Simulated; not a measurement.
## Simulated STM of Ir(100)-c(2x2)-Pb surface alloy

Aim: Tersoff-Hamann images and vacuum spectra of Ir(100)-c(2x2)-Pb surface alloy.

Main program and level: unnamed code; plane-wave DFT, PBE, built-in PAW, in the first sound run; inputs show where later runs differ.

### Step 1. The starting structure

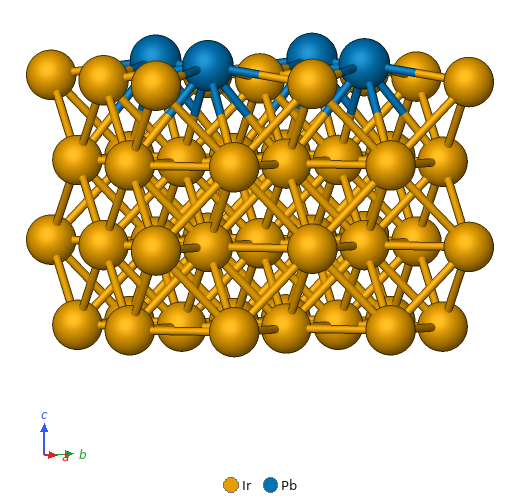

The starting structure, seen from the side, with the c axis up (iridium orange, lead blue). 2×2×1 cells are drawn. Some periodic images of atoms are drawn too.

The cell holds 8 atoms: 7 Ir and 1 Pb. Cell: a = 3.840 Å, b = 3.840 Å, c = 23.140 Å, α = 90.0°, β = 90.0°, γ = 90.0°. Vacuum lies along c.

### Step 2. Relaxation

The structure is relaxed first, because levels and dipoles at a surface follow the positions of the outer atoms.

The input, input.yaml:

```yaml
crystal:
  lattice:
    - [3.84, 0.0, 0.0]
    - [0.0, 3.84, 0.0]
    - [0.0, 0.0, 23.14]
  atoms:
    - { symbol: Ir, position: [0.0, 0.5, 0.3673292999] }
    - { symbol: Ir, position: [0.5, 0.0, 0.3673292999] }
    - { symbol: Ir, position: [0.0, 0.0, 0.4503025065] }
    - { symbol: Ir, position: [0.5, 0.5, 0.4503025065] }
    - { symbol: Ir, position: [0.0, 0.5, 0.5332757131] }
    - { symbol: Ir, position: [0.5, 0.0, 0.5332757131] }
    - { symbol: Ir, position: [0.0, 0.0, 0.6162489196] }
    - { symbol: Pb, position: [0.5, 0.5, 0.6326707001] }
kpoints:
  mp_grid: { grid: [7, 7, 1] }
hamiltonian:
  xc: pbe
scf:
  occupations: { method: fermi_dirac, width: 0.1 }
  convergence: { dr2_threshold: 1.0e-08 }
efield:
  axis: 3
  dipole_correction: true
  ramp_position: 0.97
  ramp_width: 0.06
relax:
  f_tol: 0.015
  max_steps: 90
  constraints: [{ sites: [0, 1, 2, 3] }]
output:
  write_potential: true
  write_density: true
  volumetric_format: npy
```

On the command line:

```
dft run input.yaml --threads 2 --pin off --max-ram 3072MiB --backend cpu --events-out ev --progress --plain --runs-dir out
```

Numbers of over 12 decimals in the logs are rounded to 6 here.

What it wrote:

```text
Engine: dft, aarch64-unknown-linux-gnu
Pseudopotentials: kind: paw
Pseudopotential: Ir, paw, valence charge 17, recommended cutoff 420 eV (normal), Ir.paw
Pseudopotential: Pb, paw, valence charge 14, recommended cutoff 420 eV (normal), Pb.paw
Functional definition: PBE
  parameter kappa = 0.804
  parameter beta = 0.066725
  exchange = pbe_x(kappa = kappa, mu = beta*pi^2/3)
  correlation = pbe_c(beta = beta)
Crystal: 8 atoms, lattice volume = 341.213 Å³
Basis set: ecut = 420 eV, 6717 PW (Γ), exchange–correlation on 54×54×320 points (8 copies of the dense FFT grid, shifted against one another)
Bands: 80, of which v1, the nominal top of the filled ones, is band 67 counted from 1 (66 counted from 0)
Symmetry: 8 space group operations
Space group: P4mm (ITA 99), of the structure as read, at distance tolerance 7.0e-5 Å
k-points: 10 of 49
Non-local potential: Ir, projectors of the file, l = 0: 3, l = 1: 2, l = 2: 2, l = 3: 1
Non-local potential: Pb, projectors of the file, l = 0: 2, l = 1: 2, l = 2: 2, l = 3: 2
PAW form: soft (Blöchl's): semilocal exchange-correlation on the pseudo side does not see the compensation charge
PAW one-centre angular grid: Ir, 590 points (default); XC on 64 Gauss nodes
PAW one-centre angular grid: Pb, 590 points (default); XC on 64 Gauss nodes
Initial density: superposition of atomic densities (neutral atoms: chi_scale 0, normalization atom), corrected by the library's trained network
Initial wavefunctions: pseudopotential atomic-orbital guess
Functional: x = pbe(κ = 0.804, μ = 0.219515), c = pbe(β = 0.066725)
SCF iter   1: F=—  HF=-95449.259705 eV  |F-HF|=—  |Δ(HF+E_count)|=         —  Δρ=8.94e-3  dr2=1.57e0  ethr=1.77e-3  p=0.101 e·Å  D=5.36e-2 V/Å  ΔV_dip=-1.24 eV  dr2_dipole=8.16e-2  V_vac-E_F(+/−)=4.00/5.25 eV  ⟨swp⟩=8.5  Hψ=3658  notcnv=0  defer=2
efield: sawtooth ramp at fractional position 0.9700 (set: `efield.ramp_position`, or a place that a band, a saddle search or an elastic batch's reference lends), width 0.0600; the density the first Hamiltonian is built on has a dipole p = 0.101 e·Å; the dipole correction subtracts the counter field D = 5.36e-2 V/Å, which shifts the + side's vacuum level by -1.24 eV against the − side's; the planar-averaged density in the ramp window peaks in size at 8.4e-6 e/Å³
preconditioner: auto → LDOS  [metal: Δε(μ)=0.053 eV  Ē_g=7.854 eV  σ=0.100 eV  W_gap=0.13  n_scr=80 (ndim 8)  ℏωp=17.6 eV  f_vac=0.583  D(μ)=7.64/eV (n_scr^D=50)  β→1.0]
SCF iter   2: F=—  HF=-95449.201629 eV  |F-HF|=—  |Δ(HF+E_count)|=   5.81e-2  Δρ=3.04e-3  dr2=6.96e-2  ethr=1.18e-3  p=0.083 e·Å  D=4.42e-2 V/Å  ΔV_dip=-1.02 eV  dr2_dipole=1.22e-2  V_vac-E_F(+/−)=4.40/5.43 eV  ⟨swp⟩=2.7  Hψ=1015  notcnv=0  defer=12
SCF iter   3: F=—  HF=-95449.196737 eV  |F-HF|=—  |Δ(HF+E_count)|=   4.89e-3  Δρ=1.29e-3  dr2=1.74e-2  ethr=5.23e-5  p=0.097 e·Å  D=5.13e-2 V/Å  ΔV_dip=-1.19 eV  dr2_dipole=9.17e-4  V_vac-E_F(+/−)=4.25/5.44 eV  ⟨swp⟩=3.1  Hψ=1442  notcnv=0  defer=12
SCF iter   4: F=—  HF=-95449.194101 eV  |F-HF|=—  |Δ(HF+E_count)|=   2.64e-3  Δρ=3.01e-4  dr2=8.62e-4  ethr=1.31e-5  p=0.096 e·Å  D=5.10e-2 V/Å  ΔV_dip=-1.18 eV  dr2_dipole=2.49e-5  V_vac-E_F(+/−)=4.29/5.47 eV  ⟨swp⟩=2.0  Hψ=1235  notcnv=0  defer=12
SCF iter   5: F=—  HF=-95449.194075 eV  |F-HF|=—  |Δ(HF+E_count)|=   2.52e-5  Δρ=1.19e-4  dr2=1.43e-4  ethr=6.48e-7  p=0.097 e·Å  D=5.16e-2 V/Å  ΔV_dip=-1.19 eV  dr2_dipole=1.87e-6  V_vac-E_F(+/−)=4.29/5.48 eV  ⟨swp⟩=3.1  Hψ=1554  notcnv=0  defer=12
SCF iter   6: F=—  HF=-95449.194040 eV  |F-HF|=—  |Δ(HF+E_count)|=   3.59e-5  Δρ=4.26e-5  dr2=1.51e-5  ethr=1.07e-7  p=0.098 e·Å  D=5.21e-2 V/Å  ΔV_dip=-1.20 eV  dr2_dipole=1.16e-6  V_vac-E_F(+/−)=4.29/5.49 eV  ⟨swp⟩=2.1  Hψ=1179  notcnv=0  defer=12
SCF iter   7: F=—  HF=-95449.194064 eV  |F-HF|=—  |Δ(HF+E_count)|=   2.46e-5  Δρ=1.78e-5  dr2=2.39e-6  ethr=1.14e-8  p=0.099 e·Å  D=5.23e-2 V/Å  ΔV_dip=-1.21 eV  dr2_dipole=1.18e-7  V_vac-E_F(+/−)=4.29/5.50 eV  ⟨swp⟩=2.3  Hψ=1250  notcnv=0  defer=12
SCF iter   8: F=—  HF=-95449.193267 eV  |F-HF|=—  |Δ(HF+E_count)|=   7.97e-4  Δρ=5.47e-6  dr2=1.36e-7  ethr=1.80e-9  p=0.099 e·Å  D=5.24e-2 V/Å  ΔV_dip=-1.21 eV  dr2_dipole=1.13e-9  V_vac-E_F(+/−)=4.29/5.50 eV  ⟨swp⟩=2.6  Hψ=1360  notcnv=0  defer=12
SCF iter   9: F=—  HF=-95449.193267 eV  |F-HF|=—  |Δ(HF+E_count)|=   3.04e-7  Δρ=2.19e-6  dr2=3.25e-8  ethr=1.02e-10  p=0.099 e·Å  D=5.24e-2 V/Å  ΔV_dip=-1.21 eV  dr2_dipole=1.87e-10  V_vac-E_F(+/−)=4.29/5.50 eV  ⟨swp⟩=2.7  Hψ=1451  notcnv=0  defer=12
SCF iter  10: F=-95449.193268 eV  HF=-95449.193267 eV  |F-HF|=3.69e-8  |Δ(HF+E_count)|=   7.26e-8  Δρ=1.05e-6  dr2=6.34e-9  ethr=7.52e-12  p=0.099 e·Å  D=5.24e-2 V/Å  ΔV_dip=-1.21 eV  dr2_dipole=3.82e-10  V_vac-E_F(+/−)=4.29/5.50 eV  ⟨swp⟩=10.7  Hψ=5790  notcnv=0
SCF 1 converged in 10 iterations: F = -95449.193268 eV  dr2 = 6.34e-9
  greatest PAW one-centre occupation: 1.000 electrons in one spin orbital (limit 2), on the Ir atom at site 3 (counted from 0), in its partial waves of l = 0
relax step   1: F+E_penalty+E_count = -95449.19326751 eV  Δ(F+E_penalty+E_count) = +0.000e0 eV  max|allowed force component| = 1.731e0 eV/Å  Δτ_max = 0.0000 Å  (10 SCF iters, accepted)
Initial density: handed on by an earlier stage of this run
Initial wavefunctions: those handed on with the density
iter 1 solved again at ethr=4.12e-4 eV; its pass at ethr=3.10e-3 eV (dr2=5.47e-1 eV) is discarded
SCF iter   1: F=—  HF=-95449.492157 eV  |F-HF|=—  |Δ(HF+E_count)|=         —  Δρ=6.13e-3  dr2=5.31e-1  ethr=4.12e-4  p=0.099 e·Å  D=5.24e-2 V/Å  ΔV_dip=-1.21 eV  dr2_dipole=1.23e-1  V_vac-E_F(+/−)=4.26/5.47 eV  ⟨swp⟩=1.2  Hψ=3342  notcnv=0  defer=5
efield: sawtooth ramp at fractional position 0.9700 (set: `efield.ramp_position`, or a place that a band, a saddle search or an elastic batch's reference lends), width 0.0600; the density the first Hamiltonian is built on has a dipole p = 0.099 e·Å; the dipole correction subtracts the counter field D = 5.24e-2 V/Å, which shifts the + side's vacuum level by -1.21 eV against the − side's; the planar-averaged density in the ramp window peaks in size at 4.0e-7 e/Å³
preconditioner: auto → LDOS  [metal: Δε(μ)=0.061 eV  Ē_g=7.855 eV  σ=0.100 eV  W_gap=0.15  n_scr=80 (ndim 8)  ℏωp=17.6 eV  f_vac=0.577  D(μ)=8.07/eV (n_scr^D=50)  β→1.0]
SCF iter   2: F=—  HF=-95449.486327 eV  |F-HF|=—  |Δ(HF+E_count)|=   5.83e-3  Δρ=2.97e-3  dr2=7.83e-2  ethr=4.00e-4  p=0.107 e·Å  D=5.65e-2 V/Å  ΔV_dip=-1.31 eV  dr2_dipole=3.18e-3  V_vac-E_F(+/−)=4.14/5.45 eV  ⟨swp⟩=2.5  Hψ=1297  notcnv=0  defer=5
[...]
SCF iter   3: F=—  HF=-95449.571273 eV  |F-HF|=—  |Δ(HF+E_count)|=   1.77e-3  Δρ=7.56e-4  dr2=3.81e-3  ethr=7.74e-6  p=0.133 e·Å  D=7.06e-2 V/Å  ΔV_dip=-1.63 eV  dr2_dipole=8.90e-5  V_vac-E_F(+/−)=3.84/5.47 eV  ⟨swp⟩=3.0  Hψ=1312  notcnv=0  defer=4
SCF iter   4: F=—  HF=-95449.570470 eV  |F-HF|=—  |Δ(HF+E_count)|=   8.03e-4  Δρ=3.04e-4  dr2=4.18e-4  ethr=2.87e-6  p=0.133 e·Å  D=7.06e-2 V/Å  ΔV_dip=-1.63 eV  dr2_dipole=1.15e-5  V_vac-E_F(+/−)=3.84/5.48 eV  ⟨swp⟩=2.2  Hψ=1160  notcnv=0  defer=4
SCF iter   5: F=—  HF=-95449.570352 eV  |F-HF|=—  |Δ(HF+E_count)|=   1.18e-4  Δρ=7.95e-5  dr2=4.86e-5  ethr=3.15e-7  p=0.133 e·Å  D=7.07e-2 V/Å  ΔV_dip=-1.64 eV  dr2_dipole=3.94e-6  V_vac-E_F(+/−)=3.84/5.48 eV  ⟨swp⟩=3.0  Hψ=1190  notcnv=0  defer=4
SCF iter   6: F=—  HF=-95449.570307 eV  |F-HF|=—  |Δ(HF+E_count)|=   4.53e-5  Δρ=1.82e-5  dr2=2.05e-6  ethr=3.65e-8  p=0.133 e·Å  D=7.08e-2 V/Å  ΔV_dip=-1.64 eV  dr2_dipole=8.41e-8  V_vac-E_F(+/−)=3.84/5.48 eV  ⟨swp⟩=2.0  Hψ=1192  notcnv=0  defer=4
SCF iter   7: F=—  HF=-95449.569535 eV  |F-HF|=—  |Δ(HF+E_count)|=   7.72e-4  Δρ=5.18e-6  dr2=1.18e-7  ethr=1.54e-9  p=0.134 e·Å  D=7.08e-2 V/Å  ΔV_dip=-1.64 eV  dr2_dipole=1.44e-9  V_vac-E_F(+/−)=3.84/5.48 eV  ⟨swp⟩=3.0  Hψ=1384  notcnv=0  defer=8
SCF iter   8: F=—  HF=-95449.569535 eV  |F-HF|=—  |Δ(HF+E_count)|=   2.36e-7  Δρ=1.60e-6  dr2=1.66e-8  ethr=8.86e-11  p=0.134 e·Å  D=7.08e-2 V/Å  ΔV_dip=-1.64 eV  dr2_dipole=2.22e-9  V_vac-E_F(+/−)=3.84/5.48 eV  ⟨swp⟩=2.2  Hψ=1294  notcnv=0  defer=8
SCF iter   9: F=-95449.569535 eV  HF=-95449.569535 eV  |F-HF|=1.23e-8  |Δ(HF+E_count)|=   4.78e-8  Δρ=4.69e-7  dr2=1.22e-9  ethr=7.52e-12  p=0.134 e·Å  D=7.08e-2 V/Å  ΔV_dip=-1.64 eV  dr2_dipole=4.26e-11  V_vac-E_F(+/−)=3.84/5.48 eV  ⟨swp⟩=10.5  Hψ=5706  notcnv=0
SCF 3 converged in 9 iterations: F = -95449.569535 eV  dr2 = 1.22e-9
relax step   3: F+E_penalty+E_count = -95449.56953518 eV  Δ(F+E_penalty+E_count) = -9.542e-2 eV  max|allowed force component| = 1.728e-1 eV/Å  Δτ_max = 0.1903 Å  (9 SCF iters, accepted)
[...]
relax step   4: F+E_penalty+E_count = -95449.57514270 eV  Δ(F+E_penalty+E_count) = -5.608e-3 eV  max|allowed force component| = 2.141e-2 eV/Å  Δτ_max = 0.0479 Å  (7 SCF iters, accepted)
SCF iter   1: F=—  HF=-95449.575971 eV  |F-HF|=—  |Δ(HF+E_count)|=         —  Δρ=1.08e-4  dr2=7.40e-5  ethr=2.05e-7  p=0.139 e·Å  D=7.36e-2 V/Å  ΔV_dip=-1.70 eV  dr2_dipole=2.83e-6  V_vac-E_F(+/−)=3.78/5.49 eV  ⟨swp⟩=2.9  Hψ=1457  notcnv=0  defer=10
efield: sawtooth ramp at fractional position 0.9700 (set: `efield.ramp_position`, or a place that a band, a saddle search or an elastic batch's reference lends), width 0.0600; the density the first Hamiltonian is built on has a dipole p = 0.139 e·Å; the dipole correction subtracts the counter field D = 7.36e-2 V/Å, which shifts the + side's vacuum level by -1.70 eV against the − side's; the planar-averaged density in the ramp window peaks in size at 1.5e-6 e/Å³
preconditioner: auto → LDOS  [metal: Δε(μ)=0.064 eV  Ē_g=7.712 eV  σ=0.100 eV  W_gap=0.16  n_scr=80 (ndim 8)  ℏωp=17.6 eV  f_vac=0.570  D(μ)=9.28/eV (n_scr^D=60)  β→1.0]
SCF iter   2: F=—  HF=-95449.575943 eV  |F-HF|=—  |Δ(HF+E_count)|=   2.83e-5  Δρ=5.69e-5  dr2=2.29e-5  ethr=5.57e-8  p=0.139 e·Å  D=7.37e-2 V/Å  ΔV_dip=-1.71 eV  dr2_dipole=7.33e-7  V_vac-E_F(+/−)=3.78/5.49 eV  ⟨swp⟩=2.0  Hψ=1253  notcnv=0  defer=10
SCF iter   3: F=—  HF=-95449.575969 eV  |F-HF|=—  |Δ(HF+E_count)|=   2.61e-5  Δρ=2.16e-5  dr2=3.17e-6  ethr=1.72e-8  p=0.139 e·Å  D=7.37e-2 V/Å  ΔV_dip=-1.70 eV  dr2_dipole=5.48e-8  V_vac-E_F(+/−)=3.78/5.49 eV  ⟨swp⟩=3.2  Hψ=1575  notcnv=0  defer=10
SCF iter   4: F=—  HF=-95449.575173 eV  |F-HF|=—  |Δ(HF+E_count)|=   7.97e-4  Δρ=5.74e-6  dr2=2.80e-7  ethr=2.39e-9  p=0.139 e·Å  D=7.37e-2 V/Å  ΔV_dip=-1.70 eV  dr2_dipole=2.78e-8  V_vac-E_F(+/−)=3.78/5.49 eV  ⟨swp⟩=2.3  Hψ=1203  notcnv=0  defer=10
SCF iter   5: F=—  HF=-95449.575173 eV  |F-HF|=—  |Δ(HF+E_count)|=   7.91e-8  Δρ=2.03e-6  dr2=5.10e-8  ethr=2.11e-10  p=0.139 e·Å  D=7.37e-2 V/Å  ΔV_dip=-1.70 eV  dr2_dipole=1.00e-8  V_vac-E_F(+/−)=3.78/5.49 eV  ⟨swp⟩=2.1  Hψ=1223  notcnv=0  defer=10
SCF iter   6: F=-95449.575173 eV  HF=-95449.575173 eV  |F-HF|=3.20e-9  |Δ(HF+E_count)|=   2.17e-8  Δρ=4.87e-7  dr2=1.45e-9  ethr=7.52e-12  p=0.139 e·Å  D=7.37e-2 V/Å  ΔV_dip=-1.70 eV  dr2_dipole=1.96e-10  V_vac-E_F(+/−)=3.78/5.49 eV  ⟨swp⟩=10.5  Hψ=5672  notcnv=0
SCF 5 converged in 6 iterations: F = -95449.575173 eV  dr2 = 1.45e-9
relax step   5: F+E_penalty+E_count = -95449.57517267 eV  Δ(F+E_penalty+E_count) = -2.997e-5 eV  max|allowed force component| = 4.324e-3 eV/Å  Δτ_max = 0.0019 Å  (6 SCF iters, accepted)
NSCF: frozen V_eff on 10 k-points
the band table was solved once a step of the walk had ended and its energy, with any forces and stress, was formed, with the checks that follow a solve (3982 applications of the Hamiltonian). They found nothing against the state; the energy, forces and stress were not computed again (output.eigenvalues in the input reference)
SCF converged after 6 iterations
Free energy (F): -95449.575173 eV
Harris-Foulkes:  -95449.575173 eV  (|F-HF|=3.20e-9)
Internal energy: -95449.272850 eV  (E = F + TS)
E sigma→0 (E₀):  -95449.424011 eV
Entropy (-TS):   -0.302323 eV (-37.790 meV/atom)
Fermi energy:    5.443129 eV
Dipole field:    D = 0.073687 V/Å  (p = 0.138948 e·Å, saw-weighted, corrected)
Work function:   Φ+ = 3.7824 eV   Φ− = 5.4875 eV
Levels:          The Fermi level and band energies are counted from a zero that moves with the ramp; work functions are not
--- Per-component energies (eV) ---
  E_band       = -3042.827424
  E_kinetic    = 4643.449671
  E_local      = -191011.640467  (includes V_loc(G=0)·N_el)
  E_nonlocal   = 862.805960
  E_hartree    = 93323.890240
  E_xc         = -2089.013518
  E_vxc        = -2222.994519  (∫ρ·V_xc dr)
  E_paw        = -74973.182139  (= ΣΔE_a)
  E_vpaw       = -1963.977634  (= ΣTr[D̂ρ^β])
  E_aug_tail   = 0.000429  (compensation charges beyond the density's cutoff)
  E_efield     = 0.005119  (sawtooth field / dipole correction)
  E_vefield    = 1.744510  (∫n·V_field dr)
  E_ewald      = 73794.411853
  E_smearing   = -0.302323  (= −TS)
  E_closure    = -0.000000  (closes the sum)
  Σ components = -95449.575173   (vs F -95449.575173, Δ=0.00e0)
--- Forces (eV/Å), atoms counted from 1 ---
  atom   1  Ir     0.00000000     0.00000000     0.63299364
  atom   2  Ir    -0.00000000     0.00000000     0.63299364
  atom   3  Ir    -0.00000000     0.00000000    -0.68576776
  atom   4  Ir    -0.00000000     0.00000000    -0.57237803
  atom   5  Ir    -0.00000000     0.00000000    -0.00432420
  atom   6  Ir     0.00000000     0.00000000    -0.00432420
  atom   7  Ir    -0.00000000     0.00000000    -0.00099760
  atom   8  Pb     0.00000000     0.00000000     0.00178504
  max |Σ_I F_I| component: 1.95e-5 eV/Å
--- Band table (eV; the first three rows and the last of 10) ---
  k-point 0: bands = [... 63 lower, 5.5628, 5.7893, 6.1707, 6.4208, 6.4208, 6.4258, 6.4755, 6.9359, ... 9 higher]
  k-point 1: bands = [... 63 lower, 5.4129, 5.5963, 5.8122, 5.9875, 6.0266, 6.3251, 6.4087, 6.6058, ... 9 higher]
  k-point 2: bands = [... 63 lower, 4.9064, 5.2201, 5.2433, 5.3634, 5.5888, 5.6245, 5.7826, 6.2925, ... 9 higher]
  k-point 9: bands = [... 63 lower, 4.8372, 4.9613, 5.4072, 5.4991, 5.8333, 6.0373, 6.2520, 6.3762, ... 9 higher]
--- Relaxed structure (5 steps of the walk, 5 accepted, 0 SCFs on fresh bases) ---
  F+E_penalty+E_count = -95449.57517267 eV   max|allowed force component| = 4.324e-3 eV/Å
  atoms:
    - { symbol: Ir, position: [0.0, 0.5, 0.3673292999] }
    - { symbol: Ir, position: [0.5, 0.0, 0.3673292999] }
    - { symbol: Ir, position: [0.0, 0.0, 0.450303] }
    - { symbol: Ir, position: [0.5, 0.5, 0.450303] }
    - { symbol: Ir, position: [0, 0.5, 0.532855] }
    - { symbol: Ir, position: [0.5, 0.0, 0.532855] }
    - { symbol: Ir, position: [0, 0.0, 0.614421] }
    - { symbol: Pb, position: [0.5, 0.5, 0.651514] }
```

Elapsed: 2 min, on 2 threads of Arm Neoverse N1, shared host; peak memory 0.73 GiB; 3.9 min of CPU time.

The steps of the relaxation:

| step | energy less that of the first step (eV) | largest force component (eV/Å) |
| --- | --- | --- |
| 1 | 0.0000 | 1.7306 |
| 2 | -0.2808 | 0.7325 |
| 3 | -0.3763 | 0.1728 |
| 4 | -0.3819 | 0.0214 |
| 5 | -0.3819 | 0.0043 |

The run keeps the 8 symmetry operations that it works with, so distortions that break them were not tested.

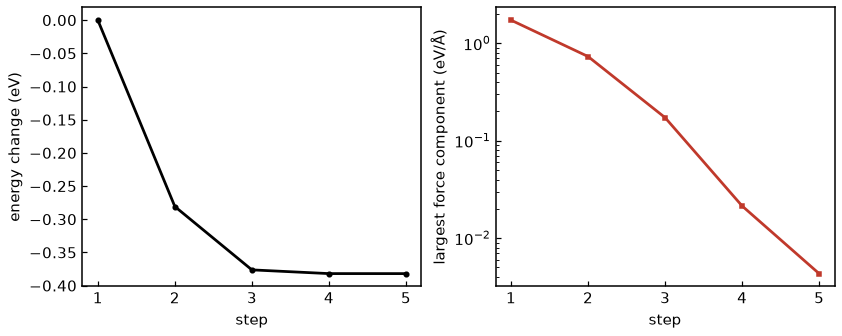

Energy and largest force along the relaxation.

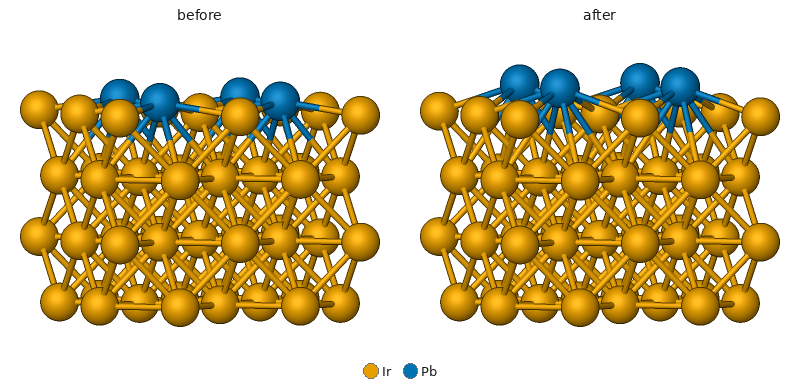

Before and after, at one scale.

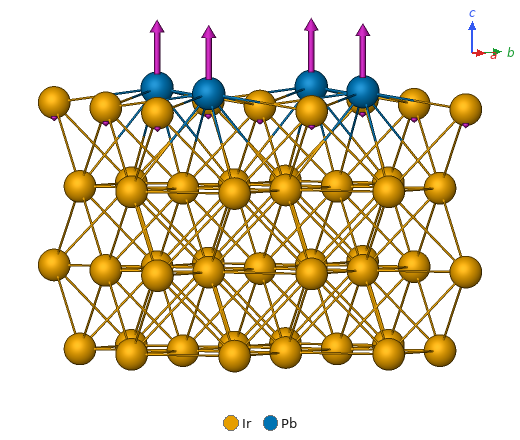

Displacements in the relaxation, exaggerated; the longest in the cell stands for 0.44 Å. 2×2×1 cells are drawn. Some periodic images of atoms are drawn too.

The atoms that moved most (Å):

| atom | dx | dy | dz | length |
| --- | --- | --- | --- | --- |
| Pb8 | 0.000 | 0.000 | 0.436 | 0.436 |
| Ir7 | 0.000 | 0.000 | -0.042 | 0.042 |
| Ir5 | 0.000 | 0.000 | -0.010 | 0.010 |
| Ir6 | 0.000 | 0.000 | -0.010 | 0.010 |

This step gave:

* energy at zero smearing: -95449.4240 eV
* work function, upper face: 3.782 eV
* work function, lower face: 5.487 eV
* dipole along the normal: 0.1389 e·Å
* step between the vacuum levels: -1.705 eV

The relaxation took 5 steps and lowered the energy by 0.38 eV; the largest force on the free atoms ends at 0.0043 eV/Å.

The work function of the upper face is 3.78 eV.

[end of part 1 of 3]

[Logs are printed without paths, hosts, clocks, repeated set-up lines and the standing remarks that a program may print on its own settings, such as how far it seeks lower states.]

[Hosts, paths, dates, database ids (printed as entryN), source tags and the programs' standing remarks are cut or masked in the printed files.]
